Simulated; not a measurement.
**Elastic-constant calculation of Si3O (part 1 of 2)**

The run: elastic-constant calculation of Si3O (P6₃22, 8 atoms in the cell). Method and program: DFT PBE, scalar-relativistic, plane waves, PAW, no spin polarisation.

It belongs to a series of runs on one base structure; here: elastic constants, atoms clamped. Figures and captions count atoms from 1; the log counts them from 0 in places.

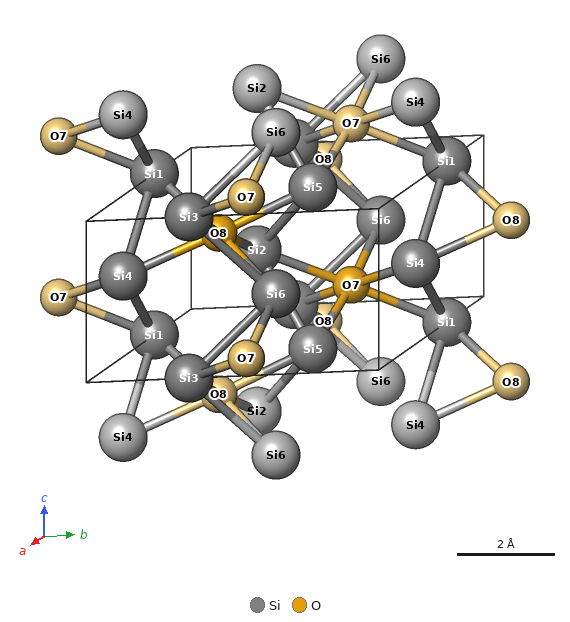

Figure 1. The structure as given in the input (ball-and-stick view of the cell of the calculation, seen slightly off an axis; neighbours outside the cell are drawn fainter; atoms are numbered from 1 in the order of the input). An atom can appear more than once, as a periodic image.

### The input
```yaml
crystal:
  lattice:
    - [6.14058828, 0.0, 0.0]
    - [-3.07029414, 5.3179054447, 0.0]
    - [0.0, 0.0, 3.4675720413]
  atoms:
    - { symbol: Si, position: [0.3515717965, 0.0, 0.0] }
    - { symbol: Si, position: [0.3515717965, 0.3515717965, 0.5] }
    - { symbol: Si, position: [0.0, 0.3515717965, 0.0] }
    - { symbol: Si, position: [0.6484282035, 0.0, 0.5] }
    - { symbol: Si, position: [0.6484282035, 0.6484282035, 0.0] }
    - { symbol: Si, position: [0.0, 0.6484282035, 0.5] }
    - { symbol: O, position: [0.3333333333, 0.6666666667, 0.25] }
    - { symbol: O, position: [0.6666666667, 0.3333333333, 0.75] }
basis:
  ecutwfc: 420
kpoints:
  mp_grid: { grid: [6, 6, 10] }
hamiltonian:
  xc: pbe
scf:
  occupations: { method: fermi_dirac, width: 0.15 }
output:
  forces: true
  stress: true
  eigenvalues: true
elastic:
  mode: clamped_ion
  amplitude: 0.005
  stencil: two_point
```

Machine: 2 threads of Intel Xeon (Sapphire Rapids), 32 GiB of memory available, shared host.

Launched with:
```bash
dft run input.yaml --threads 2 --pin off --max-ram 6144MiB --backend cpu --events-out ev --progress --plain --runs-dir out
```

### What the program printed
```
band count auto-derived: 28 (N_el = 36.0; filled up to band 18; 26 by the electrons, moments and atoms)
Engine: dft, x86_64-unknown-linux-gnu
Pseudopotentials: kind: paw
Pseudopotential: Si, paw, valence charge 4, recommended cutoff 420 eV (normal), Si.paw
Pseudopotential: O, paw, valence charge 6, recommended cutoff 420 eV (normal), O.paw
Functional definition: PBE
  parameter kappa = 0.804
  parameter beta = 0.06672455060314922
  exchange = pbe_x(kappa = kappa, mu = beta*pi^2/3)
  correlation = pbe_c(beta = beta)
Crystal: 8 atoms, lattice volume = 113.234 Å³
Basis set: ecut = 420 eV, 2225 PW (Γ), exchange–correlation on 90×90×48 points (8 copies of the dense FFT grid, shifted against one another)
Bands: 28, of which v1, the nominal top of the filled ones, is band 18 counted from 1 (17 counted from 0)
Symmetry: 12 space group operations
Space group: P6322 (ITA 182), of the structure as read, at distance tolerance 4.8e-5 Å
k-points: 42 of 360 (time reversal used)
Non-local potential: Si, projectors of the file, l = 0: 2, l = 1: 2, l = 2: 2
Non-local potential: O, projectors of the file, l = 0: 2, l = 1: 2, l = 2: 1
PAW form: soft (Blöchl's): semilocal exchange-correlation on the pseudo side does not see the compensation charge
PAW one-centre angular grid: Si, 110 points (default); XC on 64 Gauss nodes
PAW one-centre angular grid: O, 110 points (default); XC on 64 Gauss nodes
Initial density: superposition of atomic densities (neutral atoms: chi_scale 0, normalization atom), corrected by the library's trained network
Initial wavefunctions: pseudopotential atomic-orbital guess
Functional: x = pbe(κ = 0.804, μ = 0.2195149727645171), c = pbe(β = 0.06672455060314922)
SCF iter   1: F=—  HF=-4943.363132 eV  |F-HF|=—  |Δ(HF+E_count)|=         —  Δρ=6.13e-3  dr2=4.35e-2  ethr=1.77e-3  ⟨swp⟩=7.1  Hψ=6448  notcnv=0  defer=2
preconditioner: auto → Kerker (q_TF=auto, 2.254 Å⁻¹)  [metal: Δε(μ)=0.081 eV  Ē_g=10.177 eV  σ=0.150 eV  W_gap=0.13  n_scr=26 (ndim 8)  ℏωp=20.9 eV  f_vac=0.000  D(μ)=2.41/eV (n_scr^D=8)]
SCF iter   2: F=—  HF=-4943.360293 eV  |F-HF|=—  |Δ(HF+E_count)|=   2.84e-3  Δρ=3.02e-3  dr2=1.33e-2  ethr=1.21e-4  ⟨swp⟩=1.0  Hψ=1514  notcnv=0
SCF iter   3: F=—  HF=-4943.358811 eV  |F-HF|=—  |Δ(HF+E_count)|=   1.48e-3  Δρ=5.28e-4  dr2=1.08e-3  ethr=3.68e-5  ⟨swp⟩=1.8  Hψ=1489  notcnv=0
SCF iter   4: F=—  HF=-4943.358620 eV  |F-HF|=—  |Δ(HF+E_count)|=   1.90e-4  Δρ=1.69e-4  dr2=6.39e-5  ethr=3.01e-6  ⟨swp⟩=2.5  Hψ=1691  notcnv=0
SCF iter   5: F=—  HF=-4943.358611 eV  |F-HF|=—  |Δ(HF+E_count)|=   9.36e-6  Δρ=4.36e-5  dr2=3.78e-6  ethr=1.78e-7  ⟨swp⟩=2.5  Hψ=1759  notcnv=0
SCF iter   6: F=—  HF=-4943.358610 eV  |F-HF|=—  |Δ(HF+E_count)|=   1.31e-6  Δρ=9.74e-6  dr2=1.40e-7  ethr=1.05e-8  ⟨swp⟩=2.0  Hψ=1638  notcnv=0
SCF iter   7: F=—  HF=-4943.358610 eV  |F-HF|=—  |Δ(HF+E_count)|=   7.20e-8  Δρ=1.90e-6  dr2=6.07e-9  ethr=3.88e-10  ⟨swp⟩=2.1  Hψ=1876  notcnv=0
SCF iter   8: F=—  HF=-4943.358610 eV  |F-HF|=—  |Δ(HF+E_count)|=   1.68e-9  Δρ=5.07e-7  dr2=3.96e-10  ethr=1.69e-11  ⟨swp⟩=2.1  Hψ=1758  notcnv=0
SCF iter   9: F=—  HF=-4943.358610 eV  |F-HF|=—  |Δ(HF+E_count)|=  1.18e-10  Δρ=7.69e-8  dr2=5.50e-12  ethr=1.10e-12  ⟨swp⟩=2.3  Hψ=1878  notcnv=0
SCF iter  10: F=—  HF=-4943.358610 eV  |F-HF|=—  |Δ(HF+E_count)|=  4.55e-12  Δρ=1.12e-8  dr2=1.07e-13  ethr=1.53e-14 (applied; sched 1.00e-12)  ⟨swp⟩=2.2  Hψ=1883  notcnv=0  defer=4
SCF iter  11: F=-4943.358610 eV  HF=-4943.358610 eV  |F-HF|=3.64e-12  |Δ(HF+E_count)|=  3.64e-12  Δρ=1.48e-9  dr2=2.14e-15  ethr=1.00e-12  ⟨swp⟩=4.7  Hψ=3681  notcnv=0
SCF 1 converged in 11 iterations: F = -4943.358610 eV  dr2 = 2.14e-15
  greatest PAW one-centre occupation: 0.880 electrons in one spin orbital (limit 2), on the O atom at site 6 (counted from 0), in its partial waves of l = 0
Crystal: 8 atoms, lattice volume = 112.668 Å³
Basis set: ecut = 420 eV, 2217 PW (Γ), exchange–correlation on 90×90×48 points (8 copies of the dense FFT grid, shifted against one another)
Symmetry: 4 space group operations
k-points: 78 of 360 (time reversal used)
Initial density: handed on by an earlier stage of this run
Initial wavefunctions: those handed on with the density
iter 1 solved again at ethr=1.48e-6 eV; its pass at ethr=3.10e-3 eV (dr2=5.31e-4 eV) is discarded
SCF iter   1: F=—  HF=-4943.357677 eV  |F-HF|=—  |Δ(HF+E_count)|=         —  Δρ=5.36e-4  dr2=5.30e-4  ethr=1.48e-6  ⟨swp⟩=2.3  Hψ=11163  notcnv=0
preconditioner: auto → Kerker (q_TF=auto, 2.256 Å⁻¹)  [metal: Δε(μ)=0.066 eV  Ē_g=10.247 eV  σ=0.150 eV  W_gap=0.11  n_scr=26 (ndim 8)  ℏωp=21.0 eV  f_vac=0.000  D(μ)=2.41/eV (n_scr^D=8)]
SCF iter   2: F=—  HF=-4943.357587 eV  |F-HF|=—  |Δ(HF+E_count)|=   9.02e-5  Δρ=3.23e-4  dr2=2.00e-4  ethr=1.47e-6  ⟨swp⟩=1.0  Hψ=2177  notcnv=0
SCF iter   3: F=—  HF=-4943.357533 eV  |F-HF|=—  |Δ(HF+E_count)|=   5.40e-5  Δρ=4.18e-5  dr2=3.93e-6  ethr=5.55e-7  ⟨swp⟩=2.2  Hψ=3393  notcnv=0
SCF iter   4: F=—  HF=-4943.357515 eV  |F-HF|=—  |Δ(HF+E_count)|=   1.83e-5  Δρ=1.26e-5  dr2=2.15e-7  ethr=1.09e-8  ⟨swp⟩=2.6  Hψ=3330  notcnv=0
SCF iter   5: F=—  HF=-4943.357513 eV  |F-HF|=—  |Δ(HF+E_count)|=   1.52e-6  Δρ=3.28e-6  dr2=2.13e-8  ethr=5.98e-10  ⟨swp⟩=2.4  Hψ=3771  notcnv=0
SCF iter   6: F=—  HF=-4943.357513 eV  |F-HF|=—  |Δ(HF+E_count)|=   4.56e-9  Δρ=9.83e-7  dr2=2.25e-9  ethr=5.91e-11  ⟨swp⟩=2.3  Hψ=3474  notcnv=0
SCF iter   7: F=—  HF=-4943.357513 eV  |F-HF|=—  |Δ(HF+E_count)|=  7.04e-10  Δρ=2.35e-7  dr2=1.02e-10  ethr=6.25e-12  ⟨swp⟩=2.1  Hψ=3070  notcnv=0
SCF iter   8: F=—  HF=-4943.357513 eV  |F-HF|=—  |Δ(HF+E_count)|=  3.37e-11  Δρ=5.59e-8  dr2=5.78e-12  ethr=2.84e-13 (applied; sched 1.00e-12)  ⟨swp⟩=2.1  Hψ=3145  notcnv=0  defer=7
SCF iter   9: F=—  HF=-4943.357513 eV  |F-HF|=—  |Δ(HF+E_count)|=  3.64e-12  Δρ=1.18e-8  dr2=1.72e-13  ethr=1.60e-14 (applied; sched 1.00e-12)  ⟨swp⟩=2.2  Hψ=3496  notcnv=0  defer=7
SCF iter  10: F=-4943.357513 eV  HF=-4943.357513 eV  |F-HF|=2.73e-12  |Δ(HF+E_count)|=  2.73e-12  Δρ=1.64e-9  dr2=2.86e-15  ethr=1.00e-12  ⟨swp⟩=4.0  Hψ=6649  notcnv=0
SCF 2 converged in 10 iterations: F = -4943.357513 eV  dr2 = 2.86e-15
  greatest PAW one-centre occupation: 0.880 electrons in one spin orbital (limit 2), on the O atom at site 7 (counted from 0), in its partial waves of l = 0
Crystal: 8 atoms, lattice volume = 113.800 Å³
Basis set: ecut = 420 eV, 2237 PW (Γ), exchange–correlation on 90×90×48 points (8 copies of the dense FFT grid, shifted against one another)
iter 1 solved again at ethr=6.45e-10 eV; its pass at ethr=3.10e-3 eV (dr2=2.32e-7 eV) is discarded
SCF iter   1: F=—  HF=-4943.357578 eV  |F-HF|=—  |Δ(HF+E_count)|=         —  Δρ=5.19e-5  dr2=2.33e-7  ethr=6.45e-10  ⟨swp⟩=3.2  Hψ=12386  notcnv=0
preconditioner: auto → Kerker (q_TF=auto, 2.252 Å⁻¹)  [metal: Δε(μ)=0.045 eV  Ē_g=10.174 eV  σ=0.150 eV  W_gap=0.07  n_scr=26 (ndim 8)  ℏωp=20.9 eV  f_vac=0.000  D(μ)=2.43/eV (n_scr^D=8)]
SCF iter   2: F=—  HF=-4943.357574 eV  |F-HF|=—  |Δ(HF+E_count)|=   4.33e-6  Δρ=2.63e-5  dr2=7.22e-8  ethr=6.45e-10  ⟨swp⟩=2.5  Hψ=3476  notcnv=0
SCF iter   3: F=—  HF=-4943.357578 eV  |F-HF|=—  |Δ(HF+E_count)|=   4.70e-6  Δρ=1.18e-6  dr2=1.38e-9  ethr=2.01e-10  ⟨swp⟩=2.0  Hψ=3334  notcnv=0
SCF iter   4: F=—  HF=-4943.357578 eV  |F-HF|=—  |Δ(HF+E_count)|=   1.34e-9  Δρ=4.71e-7  dr2=1.37e-10  ethr=3.83e-12  ⟨swp⟩=2.0  Hψ=3309  notcnv=0
SCF iter   5: F=—  HF=-4943.357578 eV  |F-HF|=—  |Δ(HF+E_count)|=   1.07e-9  Δρ=7.09e-8  dr2=9.74e-12  ethr=3.82e-13 (applied; sched 1.00e-12)  ⟨swp⟩=2.2  Hψ=3322  notcnv=0  defer=4
SCF iter   6: F=—  HF=-4943.357578 eV  |F-HF|=—  |Δ(HF+E_count)|=  5.46e-12  Δρ=1.71e-8  dr2=8.16e-13  ethr=2.71e-14 (applied; sched 1.00e-12)  ⟨swp⟩=2.3  Hψ=3155  notcnv=0  defer=7
SCF iter   7: F=-4943.357578 eV  HF=-4943.357578 eV  |F-HF|=3.64e-12  |Δ(HF+E_count)|=  1.82e-12  Δρ=4.59e-9  dr2=2.83e-14  ethr=1.00e-12  ⟨swp⟩=4.5  Hψ=6790  notcnv=0
SCF 3 converged in 7 iterations: F = -4943.357578 eV  dr2 = 2.83e-14
iter 1 solved again at ethr=1.06e-6 eV; its pass at ethr=3.10e-3 eV (dr2=3.80e-4 eV) is discarded
SCF iter   1: F=—  HF=-4943.357498 eV  |F-HF|=—  |Δ(HF+E_count)|=         —  Δρ=4.99e-4  dr2=3.34e-4  ethr=1.06e-6  ⟨swp⟩=2.2  Hψ=5962  notcnv=0  defer=2
preconditioner: auto → Kerker (q_TF=auto, 2.256 Å⁻¹)  [metal: Δε(μ)=0.065 eV  Ē_g=10.235 eV  σ=0.150 eV  W_gap=0.11  n_scr=26 (ndim 8)  ℏωp=21.0 eV  f_vac=0.000  D(μ)=2.39/eV (n_scr^D=8)]
SCF iter   2: F=—  HF=-4943.357449 eV  |F-HF|=—  |Δ(HF+E_count)|=   4.88e-5  Δρ=2.74e-4  dr2=1.09e-4  ethr=9.26e-7  ⟨swp⟩=1.0  Hψ=1171  notcnv=0  defer=2
SCF iter   3: F=—  HF=-4943.357428 eV  |F-HF|=—  |Δ(HF+E_count)|=   2.12e-5  Δρ=4.92e-5  dr2=4.75e-6  ethr=3.04e-7  ⟨swp⟩=1.5  Hψ=1409  notcnv=0  defer=2
SCF iter   4: F=—  HF=-4943.357405 eV  |F-HF|=—  |Δ(HF+E_count)|=   2.26e-5  Δρ=1.39e-5  dr2=2.73e-7  ethr=1.32e-8  ⟨swp⟩=2.5  Hψ=1857  notcnv=0  defer=2
SCF iter   5: F=—  HF=-4943.357403 eV  |F-HF|=—  |Δ(HF+E_count)|=   2.04e-6  Δρ=2.49e-6  dr2=1.16e-8  ethr=7.59e-10  ⟨swp⟩=2.4  Hψ=1825  notcnv=0  defer=2
SCF iter   6: F=—  HF=-4943.357403 eV  |F-HF|=—  |Δ(HF+E_count)|=   5.32e-9  Δρ=5.40e-7  dr2=1.01e-9  ethr=3.22e-11  ⟨swp⟩=2.1  Hψ=1784  notcnv=0  defer=2
SCF iter   7: F=—  HF=-4943.357403 eV  |F-HF|=—  |Δ(HF+E_count)|=  1.13e-10  Δρ=1.60e-7  dr2=4.85e-11  ethr=2.80e-12  ⟨swp⟩=2.1  Hψ=1671  notcnv=0  defer=2
SCF iter   8: F=—  HF=-4943.357403 eV  |F-HF|=—  |Δ(HF+E_count)|=  1.46e-11  Δρ=2.86e-8  dr2=1.51e-12  ethr=1.35e-13 (applied; sched 1.00e-12)  ⟨swp⟩=2.4  Hψ=1899  notcnv=0  defer=4
SCF iter   9: F=-4943.357403 eV  HF=-4943.357403 eV  |F-HF|=1.82e-12  |Δ(HF+E_count)|=  1.82e-12  Δρ=5.52e-9  dr2=3.31e-14  ethr=1.00e-12  ⟨swp⟩=5.0  Hψ=3904  notcnv=0
SCF 4 converged in 9 iterations: F = -4943.357403 eV  dr2 = 3.31e-14
iter 1 solved again at ethr=5.73e-10 eV; its pass at ethr=3.10e-3 eV (dr2=2.06e-7 eV) is discarded
SCF iter   1: F=—  HF=-4943.357419 eV  |F-HF|=—  |Δ(HF+E_count)|=         —  Δρ=5.16e-5  dr2=1.79e-7  ethr=5.73e-10  ⟨swp⟩=3.2  Hψ=6686  notcnv=0
preconditioner: auto → Kerker (q_TF=auto, 2.252 Å⁻¹)  [metal: Δε(μ)=0.072 eV  Ē_g=10.186 eV  σ=0.150 eV  W_gap=0.12  n_scr=26 (ndim 8)  ℏωp=20.9 eV  f_vac=0.000  D(μ)=2.45/eV (n_scr^D=8)]
SCF iter   2: F=—  HF=-4943.357423 eV  |F-HF|=—  |Δ(HF+E_count)|=   4.15e-6  Δρ=2.64e-5  dr2=5.90e-8  ethr=4.98e-10  ⟨swp⟩=2.9  Hψ=1906  notcnv=0
SCF iter   3: F=—  HF=-4943.357428 eV  |F-HF|=—  |Δ(HF+E_count)|=   4.58e-6  Δρ=1.81e-6  dr2=1.11e-9  ethr=1.64e-10  ⟨swp⟩=1.0  Hψ=1172  notcnv=0
SCF iter   4: F=—  HF=-4943.357428 eV  |F-HF|=—  |Δ(HF+E_count)|=   1.36e-8  Δρ=4.20e-7  dr2=1.26e-10  ethr=3.08e-12  ⟨swp⟩=2.4  Hψ=1751  notcnv=0
SCF iter   5: F=—  HF=-4943.357428 eV  |F-HF|=—  |Δ(HF+E_count)|=  7.68e-10  Δρ=1.01e-7  dr2=1.13e-11  ethr=3.49e-13 (applied; sched 1.00e-12)  ⟨swp⟩=2.0  Hψ=1820  notcnv=0  defer=2
SCF iter   6: F=—  HF=-4943.357428 eV  |F-HF|=—  |Δ(HF+E_count)|=  9.09e-12  Δρ=1.49e-8  dr2=4.36e-13  ethr=3.15e-14 (applied; sched 1.00e-12)  ⟨swp⟩=2.1  Hψ=1783  notcnv=0  defer=4
SCF iter   7: F=-4943.357428 eV  HF=-4943.357428 eV  |F-HF|=1.82e-12  |Δ(HF+E_count)|=    0.00e0  Δρ=5.99e-9  dr2=3.84e-14  ethr=1.00e-12  ⟨swp⟩=4.0  Hψ=3623  notcnv=0
SCF 5 converged in 7 iterations: F = -4943.357428 eV  dr2 = 3.84e-14
Crystal: 8 atoms, lattice volume = 113.233 Å³
Symmetry: 2 space group operations
k-points: 110 of 360 (time reversal used)
iter 1 solved again at ethr=7.08e-7 eV; its pass at ethr=3.10e-3 eV (dr2=2.55e-4 eV) is discarded
```

Cost: the PBE elastic-constant run behind this (8 atoms in its input) took 54 s of wall time on 2 threads of Intel Xeon Platinum 8488C (Sapphire Rapids). The machine was shared, so the time is rough. The program was a development build.
